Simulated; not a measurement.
# SnSeS (1T monolayer (Janus)): band gap by G0W0 on PBE

Aim: the quasiparticle gap of SnSeS (1T monolayer (Janus)), starting from PBE.

Program: an electronic-structure code. Level of theory: PBE, then G0W0 on it, plane waves, PAW. Results are calculated unless marked as measured.

### Step 1. Starting point

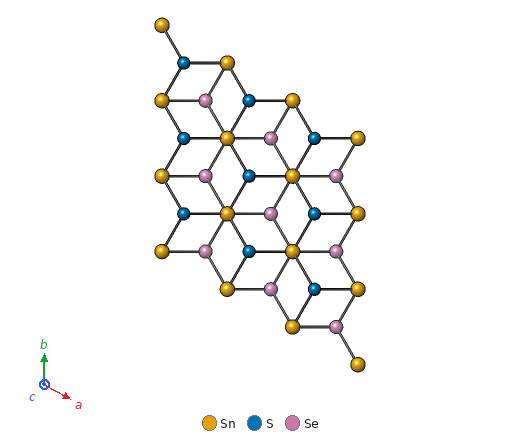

The cell as given, from above (tin orange, sulfur blue, selenium pink). 3×3×1 cells are drawn. Some periodic images of atoms are drawn too.

The cell holds 3 atoms: 1 Sn, 1 S and 1 Se. Its edges and angles: a = 3.739 Å, b = 3.739 Å, c = 33.300 Å, α = 90.0°, β = 90.0°, γ = 120.0°. Vacuum lies along c.

The start is a generated structure, not a measured one. The Coulomb interaction is cut off across the vacuum.

### Step 2. Relaxing the structure

The structure is relaxed first.

This step: DFT, PBE, plane waves, PAW; PAW set soft_1.

input.yaml

```yaml
crystal:
  lattice:
    - [3.73855967, 0.0, 0.0]
    - [-1.869279835, 3.2376876478, 0.0]
    - [0.0, 0.0, 33.3]
  atoms:
    - { symbol: Sn, position: [0.0, 0.0, 0.5] }
    - { symbol: S, position: [0.3333333333, 0.6666666667, 0.5456191881] }
    - { symbol: Se, position: [0.6666666667, 0.3333333333, 0.4543808119] }
  periodic: [true, true, false]
kpoints:
  mp_grid: { grid: [6, 6, 1] }
hamiltonian:
  xc: pbe
  pseudopotentials: { kind: paw, paw: { folder: soft_1 } }
scf:
  occupations: { method: fermi_dirac, width: 0.02 }
relax:
  f_tol: 0.01
  max_steps: 100
  cell: {}
```

On the command line:

```
> dft run input.yaml --threads 8 --pin off --max-ram 17510MiB --backend cpu --events-out ev --progress --plain --runs-dir out
```

Numbers of over 12 decimals in the logs are rounded to 6 here.

Output:

```text
Engine: dft, aarch64-unknown-linux-gnu
Pseudopotentials: kind: paw
Pseudopotential: Sn, paw, valence charge 14, recommended cutoff 420 eV (normal), soft_1/Sn.paw
Pseudopotential: S, paw, valence charge 6, recommended cutoff 420 eV (normal), soft_1/S.paw
Pseudopotential: Se, paw, valence charge 16, recommended cutoff 420 eV (normal), soft_1/Se.paw
Functional definition: PBE
  parameter kappa = 0.804
  parameter beta = 0.066725
  exchange = pbe_x(kappa = kappa, mu = beta*pi^2/3)
  correlation = pbe_c(beta = beta)
Crystal: 3 atoms, lattice volume = 403.073 Å³
Basis set: ecut = 420 eV, 7899 PW (Γ), exchange–correlation on 50×50×450 points (8 copies of the dense FFT grid, shifted against one another)
Bands: 22, of which v1, the nominal top of the filled ones, is band 18 counted from 1 (17 counted from 0)
Symmetry: 6 space group operations
Space group: P3m1 (ITA 156), of the structure as read, at distance tolerance 7.4e-5 Å
k-points: 7 of 36 (time reversal used)
Non-local potential: Sn, projectors of the file, l = 0: 2, l = 1: 2, l = 2: 2, l = 3: 1
Non-local potential: S, projectors of the file, l = 0: 2, l = 1: 2, l = 2: 1
Non-local potential: Se, projectors of the file, l = 0: 2, l = 1: 2, l = 2: 3, l = 3: 1
PAW form: soft (Blöchl's): semilocal exchange-correlation on the pseudo side does not see the compensation charge
PAW one-centre angular grid: Sn, 590 points (default); XC on 64 Gauss nodes
PAW one-centre angular grid: S, 110 points (default); XC on 64 Gauss nodes
PAW one-centre angular grid: Se, 590 points (default); XC on 64 Gauss nodes
Initial density: superposition of atomic densities (neutral atoms: chi_scale 0, normalization atom)
Initial wavefunctions: pseudopotential atomic-orbital guess
Functional: x = pbe(κ = 0.804, μ = 0.219515), c = pbe(β = 0.066725)
SCF iter   1: F=—  HF=-12396.833959 eV  |F-HF|=—  |Δ(HF+E_count)|=         —  Δρ=1.56e-2  dr2=1.81e0  ethr=3.10e-3  ⟨swp⟩=17.0  Hψ=1337  notcnv=0
preconditioner: auto → Resta (q_TF=auto, 1.824 Å⁻¹)  ε∞=1.4  [insulator: Δε(μ)=1.461 eV  Ē_g=15.474 eV  σ=0.020 eV  W_gap=1.00  n_scr=18 (ndim 8)  ℏωp=9.4 eV  f_vac=0.789  D(μ)=0.00/eV (n_scr^D=0)  ε∞_Penn≈1.4  vacuum switching on, ρ_ref=1.7e-2 e/Å³]
SCF iter   2: F=—  HF=-12396.660736 eV  |F-HF|=—  |Δ(HF+E_count)|=   1.73e-1  Δρ=1.00e-2  dr2=2.50e0  ethr=3.10e-3  ⟨swp⟩=5.0  Hψ=418  notcnv=0
SCF iter   3: F=—  HF=-12396.529591 eV  |F-HF|=—  |Δ(HF+E_count)|=   1.31e-1  Δρ=6.81e-3  dr2=1.24e0  ethr=3.10e-3  ⟨swp⟩=4.7  Hψ=394  notcnv=0
SCF iter   4: F=—  HF=-12396.415561 eV  |F-HF|=—  |Δ(HF+E_count)|=   1.14e-1  Δρ=3.79e-3  dr2=1.91e-1  ethr=3.10e-3  ⟨swp⟩=2.9  Hψ=215  notcnv=0
SCF iter   5: F=—  HF=-12396.392962 eV  |F-HF|=—  |Δ(HF+E_count)|=   2.26e-2  Δρ=1.34e-3  dr2=1.15e-2  ethr=5.30e-4  ⟨swp⟩=4.0  Hψ=267  notcnv=0
SCF iter   6: F=—  HF=-12396.392514 eV  |F-HF|=—  |Δ(HF+E_count)|=   4.48e-4  Δρ=2.25e-4  dr2=1.79e-4  ethr=3.21e-5  ⟨swp⟩=3.7  Hψ=298  notcnv=0
SCF iter   7: F=—  HF=-12396.392608 eV  |F-HF|=—  |Δ(HF+E_count)|=   9.40e-5  Δρ=5.39e-5  dr2=8.91e-6  ethr=4.98e-7  ⟨swp⟩=3.9  Hψ=363  notcnv=0
SCF iter   8: F=—  HF=-12396.392611 eV  |F-HF|=—  |Δ(HF+E_count)|=   3.40e-6  Δρ=1.50e-5  dr2=1.34e-6  ethr=2.47e-8  ⟨swp⟩=2.6  Hψ=297  notcnv=0
SCF iter   9: F=-12396.392612 eV  HF=-12396.392612 eV  |F-HF|=8.63e-8  |Δ(HF+E_count)|=   1.72e-7  Δρ=5.45e-6  dr2=8.80e-8  ethr=2.78e-10  ⟨swp⟩=6.3  Hψ=923  notcnv=0
SCF 1 converged in 9 iterations: F = -12396.392612 eV  dr2 = 8.80e-8
  greatest PAW one-centre occupation: 1.000 electrons in one spin orbital (limit 2), on the Se atom at site 2 (counted from 0), in its partial waves of l = 2
relax step   1: F+E_penalty+E_count = -12396.39261172 eV  Δ(F+E_penalty+E_count) = +0.000e0 eV  max|allowed force component| = 1.421e0 eV/Å  Δτ_max = 0.0000 Å  P = +1.885 N/m  Ω = 403.073 Å³  fix = [c, alpha, beta]  reactions: c +0.000 N/m  (9 SCF iters, dr2 threshold 1.00e-7 eV, accepted)
[...]
relax step   2: F+E_penalty+E_count = -12396.32712000 eV  Δ(F+E_penalty+E_count) = +6.549e-2 eV  max|allowed force component| = 1.833e0 eV/Å  Δτ_max = 0.1442 Å  P = -0.137 N/m  Ω = 410.568 Å³  energy of the carried Pulay correction = -1.010e-4 eV  fix = [c, alpha, beta]  (8 SCF iters, dr2 threshold 3.00e-7 eV, rejected (line search))
[...]
relax step   3: F+E_penalty+E_count = -12396.46809425 eV  Δ(F+E_penalty+E_count) = -7.548e-2 eV  max|allowed force component| = 2.313e-1 eV/Å  Δτ_max = 0.0616 Å  P = -0.035 N/m  Ω = 414.693 Å³  energy of the carried Pulay correction = -1.559e-4 eV  fix = [c, alpha, beta]  reactions: c -0.000 N/m  (13 SCF iters, accepted)
[...]
relax step   4: F+E_penalty+E_count = -12396.46976727 eV  Δ(F+E_penalty+E_count) = -1.673e-3 eV  max|allowed force component| = 3.198e-2 eV/Å  Δτ_max = 0.0114 Å  P = +0.039 N/m  Ω = 413.124 Å³  energy of the carried Pulay correction = -1.351e-4 eV  fix = [c, alpha, beta]  reactions: c +0.000 N/m  (7 SCF iters, dr2 threshold 3.00e-7 eV, accepted)
[...]
relax step   5: F+E_penalty+E_count = -12396.46986529 eV  Δ(F+E_penalty+E_count) = -9.802e-5 eV  max|allowed force component| = 1.379e-3 eV/Å  Δτ_max = 0.0036 Å  P = -0.003 N/m  Ω = 413.877 Å³  energy of the carried Pulay correction = -1.451e-4 eV  fix = [c, alpha, beta]  reactions: c -0.000 N/m  (5 SCF iters, dr2 threshold 6.39e-8 eV, accepted)
[...]
relax step   6: F+E_penalty+E_count = -12396.47000707 eV  Δ(F+E_penalty+E_count) = -1.418e-4 eV  max|allowed force component| = 1.503e-3 eV/Å  Δτ_max = 0.0000 Å  P = -0.003 N/m  Ω = 413.877 Å³  fix = [c, alpha, beta]  reactions: c -0.000 N/m  stress off target by 2.73e-3 N/m on what of the cell is left free  SCF on the basis re-selected at this cell (its energy is not comparable with the rows above)  (9 SCF iters)
basis re-selected at this cell: Δ(F+E_penalty+E_count) = -1.418e-4 eV, ΔP = -0.000 N/m vs the last step (what re-selecting the basis moved, of the pressure what is left beyond the Pulay correction that the steps carried, after the strain that the cell walked since its last selection, with what the two solves' SCF thresholds leave and, on support functions, any second-order correction that the steps lacked; it is no measure of the basis error at this ecutwfc). The dense FFT grid was sized anew with the basis: this SCF ran on 27×27×225 points, the steps before it on 25×25×225, so part of this shift can come from that change (see relax.cell in the input reference). [rest of the remark cut]
SCF converged after 9 iterations
Free energy (F): -12396.470007 eV
Harris-Foulkes:  -12396.470007 eV  (|F-HF|=3.78e-10)
Internal energy: -12396.470007 eV  (E = F + TS)
E sigma→0 (E₀):  -12396.470007 eV
Fermi energy:    -5.768530 eV
--- Per-component energies (eV) ---
  E_band       = -979.890231
  E_kinetic    = 382.991445
  E_local      = -69052.311503  (includes V_loc(G=0)·N_el)
  E_nonlocal   = -174.885635
  E_hartree    = 34320.090319
  E_xc         = -298.188271
  E_vxc        = -251.234944  (∫ρ·V_xc dr)
  E_paw        = -7110.305621  (= ΣΔE_a)
  E_vpaw       = -524.630178  (= ΣTr[D̂ρ^β])
  E_aug_tail   = -0.000086  (compensation charges beyond the density's cutoff)
  E_ewald      = 29536.139345
  E_smearing   = -0.000000  (= −TS)
  E_closure    = 0.000000  (closes the sum)
  Σ components = -12396.470007   (vs F -12396.470007, Δ=0.00e0)
--- Forces (eV/Å), atoms counted from 1 ---
  atom   1  Sn     0.00000000    -0.00000000     0.00098298
  atom   2  S      0.00000000     0.00000000    -0.00150321
  atom   3  Se     0.00000000    -0.00000000     0.00052011
  max |Σ_I F_I| component: 1.16e-7 eV/Å
--- 2D stress c σ (N/m, compression-positive) ---
       -0.002729       0.000000       0.000000
       -0.000000      -0.002729       0.000000
        0.000000       0.000000      -0.000000
  P = ½ c Tr σ = -0.0027 N/m
--- Relaxed structure (5 steps of the walk, 4 accepted, 1 SCFs on fresh bases) ---
  F+E_penalty+E_count = -12396.47000707 eV   max|allowed force component| = 1.503e-3 eV/Å   (the final SCF, on the basis selected at the relaxed cell)
  cell:  # Å, volume = 413.8768 Å³
    - [3.788332, 0.0, 0]
    - [-1.894166, 3.280792, 0]
    - [0, 0, 33.3]
  atoms:
    - { symbol: Sn, position: [1.0333230031483507e-18, 0, 0.501567] }
    - { symbol: S, position: [0.333333, 0.666667, 0.545304] }
    - { symbol: Se, position: [0.666667, 0.333333, 0.453128] }
```

Run time: 6.9 s. Hardware: 8 threads of Arm Neoverse V1, shared host; peak memory 0.77 GiB.

Relaxation path:

```tsv
step	energy less that of the first step (eV)	largest force component (eV/Å)	volume (Å³)
1	0.0000	1.4209	403.07
2	0.0655	1.8328	410.57
3	-0.0755	0.2313	414.69
4	-0.0772	0.0320	413.12
5	-0.0773	0.0014	413.88
6*	-0.0774	0.0015	413.88
```

Relaxation steps marked * repeat the geometry before them on a plane-wave basis chosen anew for their cell, so energy and pressure can jump there. Relaxation step 2 was tried and not accepted.

The run keeps the 6 symmetry operations that it works with, so distortions that break them were not tested.

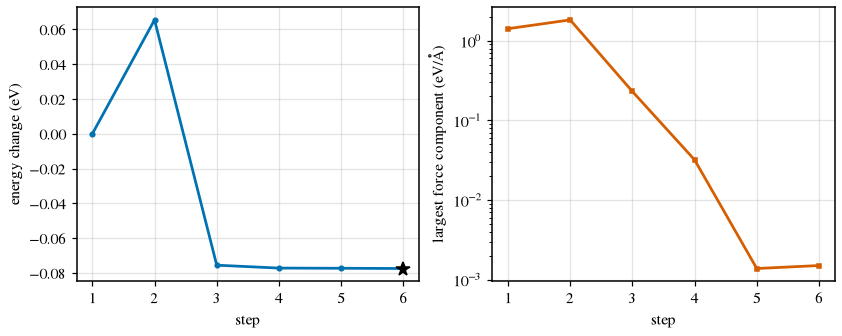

Energy and largest force along the relaxation. Stars mark steps on a basis chosen anew.

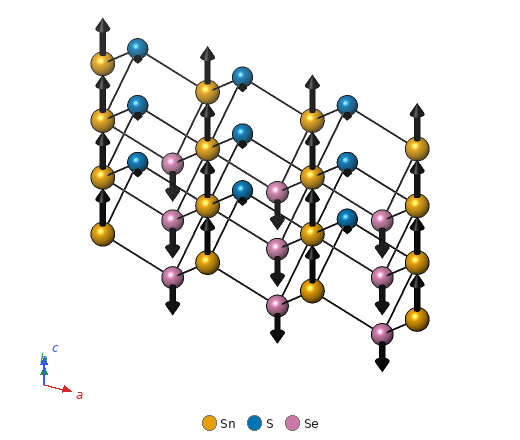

Displacements in the relaxation, exaggerated, measured against the changing cell; the longest in the cell stands for 0.05 Å. 3×3×1 cells are drawn. Some periodic images of atoms are drawn too.

```tsv
cell as run	before	after	change
a (Å)	3.739	3.788	+1.3 %
b (Å)	3.739	3.788	+1.3 %
```

The atoms that moved most (Å, along periodic axes as changes of fractional coordinates times the final cell, across vacuum about the mean position):

```tsv
atom	dx	dy	dz	length
Sn1	0.000	0.000	0.052	0.052
Se3	0.000	0.000	-0.042	0.042
S2	0.000	0.000	-0.010	0.010
```

Final coordinates:

```cif
data_structure
_symmetry_space_group_name_H-M 'P 1'
_symmetry_Int_Tables_number 1
_cell_length_a 3.7883
_cell_length_b 3.7883
_cell_length_c 33.3000
_cell_angle_alpha 90.000
_cell_angle_beta 90.000
_cell_angle_gamma 120.000
_cell_volume 413.88
loop_
_atom_site_label
_atom_site_type_symbol
_atom_site_fract_x
_atom_site_fract_y
_atom_site_fract_z
_atom_site_occupancy
Sn1 Sn 0.00000 0.00000 0.50157 1
S2 S 0.33333 0.66667 0.54530 1
Se3 Se 0.66667 0.33333 0.45313 1
```

### Step 3. The PBE band structure

Levels along a band path and on the mesh show where this functional puts the band edges.

The cell differs from the one that the last finished run ended in (c 33.300 → 29.300 Å).

input.yaml

```yaml
crystal:
  lattice:
    - [3.7883324457, 0.0, 0.0]
    - [-1.8941662229, 3.280792136, 0.0]
    - [0.0, 0.0, 29.3]
  atoms:
    - { symbol: Sn, position: [0.0, 0.0, 0.5026720531] }
    - { symbol: S, position: [0.3333333333, 0.6666666667, 0.5523797942] }
    - { symbol: Se, position: [0.6666666667, 0.3333333333, 0.4476202058] }
  periodic: [true, true, false]
kpoints:
  mp_grid: { grid: [6, 6, 1] }
  band_path:
    path:
      - [0, 0, 0]
      - [0.5, 0, 0]
      - [0.3333333333333, 0.3333333333333, 0]
      - [0, 0, 0]
    npoints: 10
hamiltonian:
  xc: pbe
  pseudopotentials: { kind: paw, paw: { folder: soft_1 } }
scf:
  occupations: { method: fermi_dirac, width: 0.02 }
  n_extra_bands: 5
output:
  eigenvalues: true
  forces: true
  stress: true
  write_density: true
  write_potential: true
  elf: true
  volumetric_format: npy
```

Output:

```text
[...]
Crystal: 3 atoms, lattice volume = 364.162 Å³
Basis set: ecut = 420 eV, 7093 PW (Γ), exchange–correlation on 54×54×400 points (8 copies of the dense FFT grid, shifted against one another)
Bands: 23, of which v1, the nominal top of the filled ones, is band 18 counted from 1 (17 counted from 0)
Symmetry: 6 space group operations
[...]
k-points: 7 of 36 (time reversal used)
[...]
SCF iter   1: F=—  HF=-12396.885774 eV  |F-HF|=—  |Δ(HF+E_count)|=         —  Δρ=1.61e-2  dr2=1.56e0  ethr=3.10e-3  ⟨swp⟩=16.3  Hψ=1443  notcnv=0
[...]
SCF iter  10: F=-12396.470002 eV  HF=-12396.470002 eV  |F-HF|=4.28e-8  |Δ(HF+E_count)|=   9.60e-8  Δρ=2.73e-6  dr2=5.19e-8  ethr=2.78e-10  ⟨swp⟩=25.4  Hψ=1755  notcnv=0
SCF 1 converged in 10 iterations: F = -12396.470002 eV  dr2 = 5.19e-8
[...]
NSCF: frozen V_eff on 31 k-points
SCF converged after 10 iterations
Free energy (F): -12396.470002 eV
[...]
Internal energy: -12396.470002 eV  (E = F + TS)
E sigma→0 (E₀):  -12396.470002 eV
Fermi energy:    -5.768610 eV
[...]
--- Forces (eV/Å), atoms counted from 1 ---
  atom   1  Sn    -0.00000000    -0.00000000     0.00096468
  atom   2  S      0.00000000     0.00000000    -0.00148118
  atom   3  Se     0.00000000    -0.00000000     0.00052967
  max |Σ_I F_I| component: 1.32e-5 eV/Å
--- 2D stress c σ (N/m, compression-positive) ---
       -0.002781       0.000000       0.000000
        0.000000      -0.002781       0.000000
        0.000000       0.000000       0.000000
  P = ½ c Tr σ = -0.0028 N/m
--- Band table (eV; the first three rows and the last of 7) ---
  k-point 0: bands = [... 14 lower, -7.1457, -7.1457, -6.2524, -6.2524, -4.5988, -2.9804, -1.4559, -1.4559, ... 1 higher]
  k-point 1: bands = [... 14 lower, -7.6411, -7.4674, -7.1672, -6.3102, -3.9810, -2.2162, -1.1833 (-1.1833°), -0.9099, ... 1 higher]
  k-point 2: bands = [... 14 lower, -8.4407, -8.3477, -6.9789, -6.5292, -4.7787, -1.9089, -0.5746 (-0.5746°), -0.3195, ... 1 higher]
  k-point 6: bands = [... 14 lower, -9.7748, -9.4854, -7.1600, -7.0216, -4.2243, -0.7617, -0.6465, 0.4700, ... 1 higher]
  ° read free of the cell's end (the report's vacuum.weakly_bound_levels)
```

Elapsed: 3 s, on 8 threads; peak memory 0.79 GiB; 21 s of CPU time.

The column dr2 measures how far the density is from self-consistency, as an energy; F and HF (Harris–Foulkes) agree once it is small.

Numbers from this step:

| Item | Value |
| --- | --- |
| filled bands | 18 |
| gap | 0.9725 eV |
| valence top at | Γ |
| conduction bottom at | M |
| least direct gap | 1.365 eV |
| cell height | 29.30 Å |
| thickness between outer atoms | 3.069 Å |
| ionisation potential (top face) | 6.422 eV |
| electron affinity (top face) | 5.449 eV |

Over mesh and path the gap is 0.973 eV, from k = Γ to k = (0.500, 0.000, 0.000). The least direct gap found is 1.365 eV, at k = (0.500, 0.000, 0.000).

The electronic bands at the labelled points (eV, zero at the top of the highest nominally filled band):

```tsv
point	band 15	band 16	band 17	band 18	band 19	band 20	band 21	band 22
Γ	-0.89	-0.89	0.00	0.00	1.65	3.27	4.80	4.80
M	-2.38	-2.22	-0.71	-0.39	0.97	4.26	5.72	5.93
K	-3.52	-3.23	-0.91	-0.77	2.03	5.49	5.61	6.72
Γ	-0.89	-0.89	0.00	0.00	1.65	3.27	4.80	4.80
```

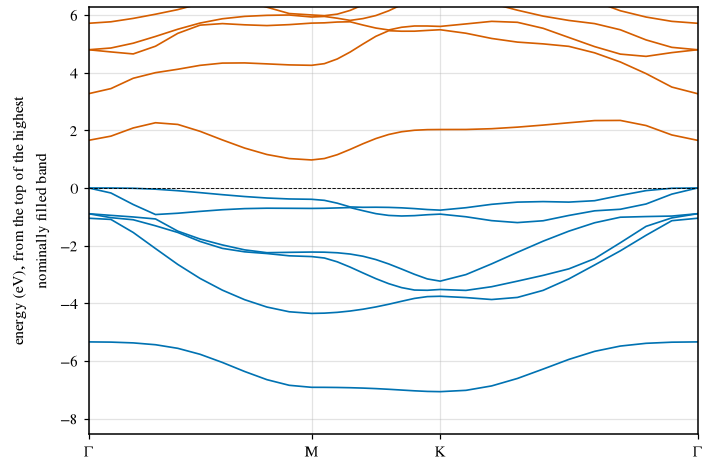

Electronic bands along the path; lines of filled and empty bands in two colours.

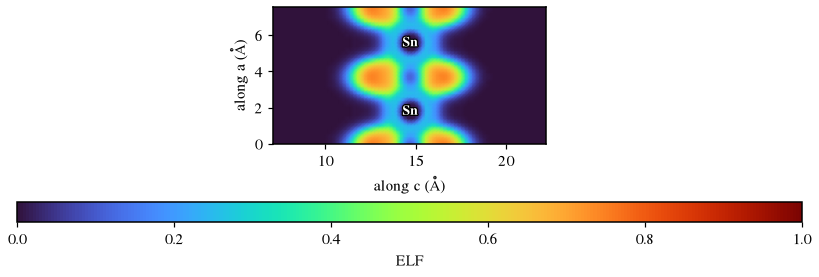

ELF in the ca plane at fractional y = 0.000, with atoms of Sn within 0.2 Å of it. It is the smooth field of the valence electrons, not physical close to the nuclei. The map starts off the cell's origin, so that atoms lie inside it. The far vacuum is left out of the map.

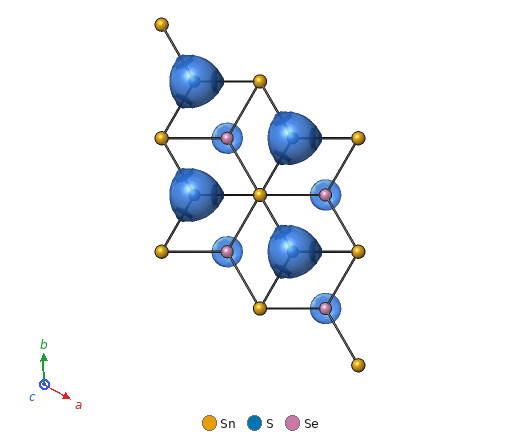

Surface of ELF = 0.85. 2×2×1 cells are drawn.

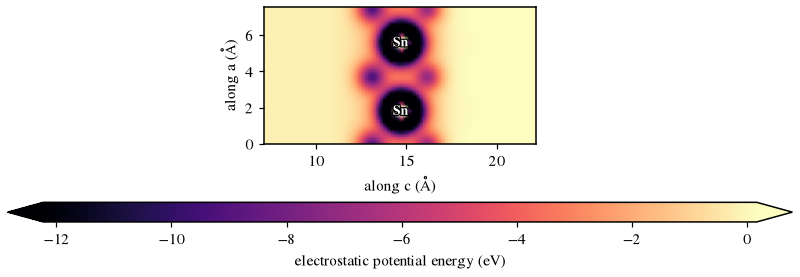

Electrostatic potential energy in the ca plane at fractional y = 0.000, with atoms of Sn within 0.2 Å of it. With pseudopotentials it is smooth inside the atoms' cores, unlike the true potential. The map starts off the cell's origin, so that atoms lie inside it. The far vacuum is left out of the map.

(Part 1 of 2 ends here.)

[Paths, hosts, dates, memory and timing lines, banners, echoed tables and standing remarks are left out of the program output.]

[Logs are printed without paths, hosts, clocks, repeated set-up lines and the standing remarks that a program may print on its own settings, such as how far it seeks lower states.]

[Runs of the session that timed out or met a known fault of the program may be left out.]

[Cells called generated may have been cut or substituted from an entry of the Crystallography Open Database or the Materials Project.]

[Hosts, paths, dates, database ids (printed as entryN), source tags and the programs' standing remarks are cut or masked in the printed files.]
